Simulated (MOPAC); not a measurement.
# AM1 run of Si2H3Cl3 (SMILES Cl[SiH2][SiH](Cl)Cl)

What is the vertical ionisation energy of Si2H3Cl3 at AM1? 

The results are computed with MOPAC 23.2.5.

7 further runs of the same task are left out: 7 set aside as unsound or not needed.

### 1 The structure to begin with

Si2H3Cl3: 8 atoms, total charge 0, spin state singlet. SMILES: `Cl[SiH2][SiH](Cl)Cl`. Geometry: optimised at AM1. This is one conformer, not always the lowest.

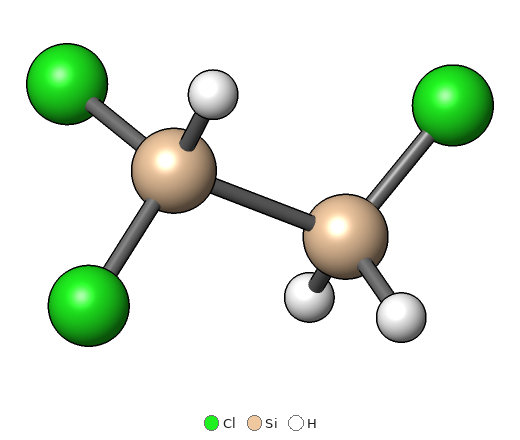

The structure, seen from a chosen angle (chlorine green, silicon light orange, hydrogen white).

### 2 Vibrational wavenumbers at AM1

run.mop reads:

```
FORCE THERMO(298,398,100) AM1 AUX(PRECISION=9) THREADS=1
job Cl3H3Si2

Cl    -0.321981 +1     0.237569 +1     2.762551 +1
Si    -0.175329 +1     0.942832 +1     0.837953 +1
Si     0.182707 +1    -0.872084 +1    -0.789857 +1
Cl    -1.505787 +1    -2.017246 +1    -1.035547 +1
Cl     0.756615 +1    -0.098087 +1    -2.609029 +1
H      0.970331 +1     1.851728 +1     0.700939 +1
H     -1.395513 +1     1.660288 +1     0.446324 +1
H      1.267014 +1    -1.700916 +1    -0.246380 +1
```

Started as:

```console
$ mopac run.mop
```

run.out:

```text
MOPAC v23.2.5
AM1 CALCULATION RESULTS
[...]
           Empirical Formula: H3 Cl3 Si2  =     8 atoms
      MOLECULAR POINT GROUP   :   C1
[...]
 DIPOLE           X         Y         Z       TOTAL
 POINT-CHG.     0.162    -0.801    -0.929     1.238
 HYBRID        -0.037     0.087     0.076     0.121
 SUM            0.125    -0.715    -0.853     1.120
          GRADIENT NORM =   0.05632
[...]
          ZERO POINT ENERGY      17.764 KCAL/MOL
[...]
 FREQUENCY            10.91         Cl1 -- Si2         +28.2% (999.0%)      0.0%
[...]
 FREQUENCY            74.26         Si2 -- Si3         +24.2% (258.8%)      0.0%
[...]
 FREQUENCY           787.03         Si2 -- H 6         +48.9% ( 57.4%)      1.3%
[...]
 FREQUENCY          2176.02         Si3 -- H 8         +98.7% ( 99.5%)    100.0%
[...]
 FREQUENCY          2199.68         Si2 -- H 6         +88.2% ( 93.7%)     99.9%
[...]
 FREQUENCY          2200.08         Si2 -- H 7         +87.7% ( 94.2%)     99.7%
[...]
   TEMP. (K)   PARTITION FUNCTION   H.O.F.    ENTHALPY  HEAT CAPACITY ENTROPY
                                   KCAL/MOL   CAL/MOLE    CAL/K/MOL  CAL/K/MOL
 298.00  VIB.     0.1420D+04                  3669.5676    21.5238    26.7383
         ROT.     0.8661D+06                   888.2803     2.9808    30.1494
         INT.     0.1230D+10                  4557.8479    24.5047    56.8877
         TRA.     0.2059D+28                  1480.4672     4.9680    41.2185
         TOT.                     -110.226    6038.3151    29.4727    98.1061
 298.00  VIB.     0.1420D+04                  3669.5676    21.5238    26.7383
         ROT.     0.8661D+06                   888.2803     2.9808    30.1494
[...]
           FORCE CONSTANT IN CARTESIAN COORDINATES (Millidynes/A)
    ATOM   CHEMICAL       X               Y               Z
   NUMBER   SYMBOL  FORCE CONSTANT  FORCE CONSTANT  FORCE CONSTANT
      1      Cl        1.962690        0.134185        0.139641
      2      Si        2.817923        2.786742        3.947082
      3      Si        2.617759        2.561393        2.877612
      4      Cl        0.197099        0.509772        1.506681
      5      Cl        1.811856        0.151126        0.235542
      6       H        0.572810        0.664541        1.960791
      7       H        0.577348        0.732338        1.893197
      8       H        0.848787        0.791881        1.537762
[...]
 * JOB ENDED NORMALLY *
[...]
```

Wall time 0.1 s (1 thread of Arm Neoverse V1, shared host).

### 3 The doublet cation: the energy at AM1

job.mop reads:

```
AM1 DISP UHF CHARGE=1 1SCF THREADS=1 AUX(PRECISION=6)
Cl3H3Si2, AM1

Cl    -0.321981 1     0.237569 1     2.762551 1
Si    -0.175329 1     0.942832 1     0.837953 1
Si     0.182707 1    -0.872084 1    -0.789857 1
Cl    -1.505787 1    -2.017246 1    -1.035547 1
Cl     0.756615 1    -0.098087 1    -2.609029 1
H      0.970331 1     1.851728 1     0.700939 1
H     -1.395513 1     1.660288 1     0.446324 1
H      1.267014 1    -1.700916 1    -0.246380 1
```

Started as:

```console
$ mopac job.mop
```

job.out:

```text
MOPAC v23.2.5
AM1 CALCULATION RESULTS
[...]
           Empirical Formula: H3 Cl3 Si2  =     8 atoms
      MOLECULAR POINT GROUP   :   C1
[...]
     SCF FIELD WAS ACHIEVED
[...]
                              SUM =        121.40867 KCAL/MOL = FINAL HEAT OF FORMATION
          TOTAL ENERGY            =      -1323.47320 EV
          ELECTRONIC ENERGY       =      -3114.11686 EV
          CORE-CORE REPULSION     =       1790.64367 EV
          COSMO AREA              =        167.01 SQUARE ANGSTROMS
          COSMO VOLUME            =        168.95 CUBIC ANGSTROMS
          IONIZATION POTENTIAL    =         15.641793 EV
          ALPHA SOMO LUMO (EV)    =        -15.642 -8.057
          BETA  SOMO LUMO (EV)    =        -16.638 -9.779
          NO. OF ALPHA ELECTRONS  =         16
          NO. OF BETA  ELECTRONS  =         15
          MOLECULAR WEIGHT        =        165.5537         POINT GROUP:  C1
[...]
                             CARTESIAN COORDINATES
   1   Cl       -0.321981000     0.237569000     2.762551000
   2   Si       -0.175329000     0.942832000     0.837953000
   3   Si        0.182707000    -0.872084000    -0.789857000
   4   Cl       -1.505787000    -2.017246000    -1.035547000
   5   Cl        0.756615000    -0.098087000    -2.609029000
   6    H        0.970331000     1.851728000     0.700939000
   7    H       -1.395513000     1.660288000     0.446324000
   8    H        1.267014000    -1.700916000    -0.246380000
           Empirical Formula: H3 Cl3 Si2  =     8 atoms
      MOLECULAR POINT GROUP   :   C1
[...]
              NET ATOMIC CHARGES AND DIPOLE CONTRIBUTIONS
  ATOM NO.   TYPE          CHARGE      No. of ELECS.   s-Pop       p-Pop
    1         Cl          -0.043102        7.0431     1.98151     5.06159
    2         Si           0.618066        3.3819     0.94862     2.43332
    3         Si           0.709266        3.2907     0.93837     2.35236
    4         Cl          -0.071771        7.0718     1.98214     5.08963
    5         Cl          -0.071942        7.0719     1.98232     5.08963
    6          H          -0.048063        1.0481     1.04806
    7          H          -0.048321        1.0483     1.04832
    8          H          -0.044134        1.0441     1.04413
 DIPOLE           X         Y         Z       TOTAL
 POINT-CHG.     1.329     1.877     1.112     2.554
 HYBRID        -0.149    -0.127     0.015     0.196
 SUM            1.180     1.750     1.127     2.392
[...]
                    (S**2)  =    0.768702
[...]
 * JOB ENDED NORMALLY *
[...]
```

Run time: 0.04 s. Hardware: 1 thread of Arm Neoverse V1, shared host.

### 4 What came out

At AM1:

| quantity | value |
| --- | --- |
| run 2, AM1: heat of formation | -110.2 kcal/mol |
| run 2, AM1: lowest harmonic wavenumber | 11 cm⁻¹ |
| run 2, AM1: highest harmonic wavenumber | 2200 cm⁻¹ |
| run 2, AM1: zero-point energy | 74.3 kJ/mol |
| doublet cation: total energy | -48.63674 Eh |
| doublet cation: HOMO energy (over α and β) | -15.64 eV |
| doublet cation: LUMO energy (over α and β) | -9.78 eV |
| doublet cation: heat of formation | 121.4 kcal/mol |
| doublet cation: ⟨S²⟩ | 0.769 |
| vertical ionisation energy (to the doublet cation) | 10.045 eV |

**Reading.** Removing an electron at fixed nuclei costs 10.04 eV (232 kcal/mol). All 18 modes (run 2, AM1) are real, though the softest (11 cm⁻¹) is within numerical noise.
